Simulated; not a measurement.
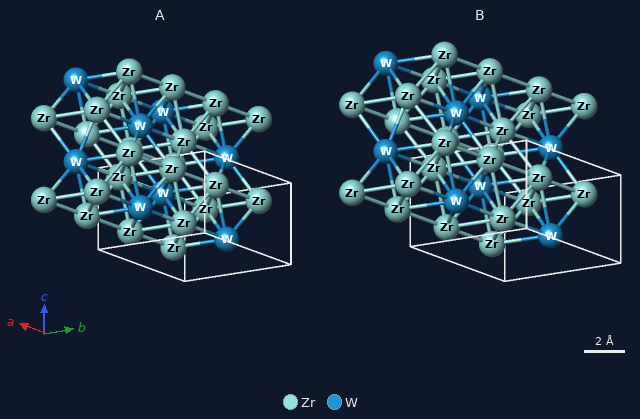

Two geometries of a crystal of Zr3W (built on the Ni3Sn (D0_19)_194 type) (coarse preliminary run), drawn at one scale. One is the start of a relaxation, the other its converged end. The picture is a ball-and-stick view of the cell of the calculation, repeated 2 × 1 × 2 with one cell outlined, seen from a free direction.

These are results of DFT PBE, scalar-relativistic, plane waves, PAW, not measurements. Set-up: plane-wave cutoff 420 eV; k-point mesh 6 × 6 × 4; occupations gaussian; smearing width 0.1 eV; no spin polarisation; cell and atoms relaxed; force threshold 0.04 eV/Å; at most 70 steps.

Which geometry has the lower energy?

Answer. Structure B is the relaxed one. Case: Ni3Sn (D0_19) type (P6_3/mmc, No. 194). The largest moves relative to the cell, 0.072 Å, are those of Zr atoms. W stays in place. The volume changes by +28.8 %, with a = b 5.738 → 6.273 Å (+9.3 %), c 4.606 → 4.964 Å (+7.8 %). Among the contacts that change: Zr–Zr 2.875 → 3.267 Å, Zr–Zr 2.839 → 3.118 Å, W–Zr 2.869 → 3.138 Å, W–Zr 2.835 → 3.029 Å. The space group stays P6_3/mmc (No. 194). Over 5 accepted moves (6 points after the start) the energy falls by 598 meV per atom. Largest force component: 1.1 eV/Å at the start, 0.0089 eV/Å at the end. The pressure goes from 46.72 to 0.07 GPa. The SCF was repeated once at an unchanged geometry on a basis and grid sized afresh for the cell, which shifted the energy by 1.8 meV per atom at most.

Cost: the PBE cell relaxation behind this (8 atoms in its input) took 85 s of wall time on one thread of Arm Neoverse V1, with a peak memory of 0.52 GiB. Command: `dft run input.yaml --threads 1 --pin off --max-ram 2560MiB --backend cpu --events-out ev --progress --plain --runs-dir out`. The host was shared with other jobs. The program was a development build.
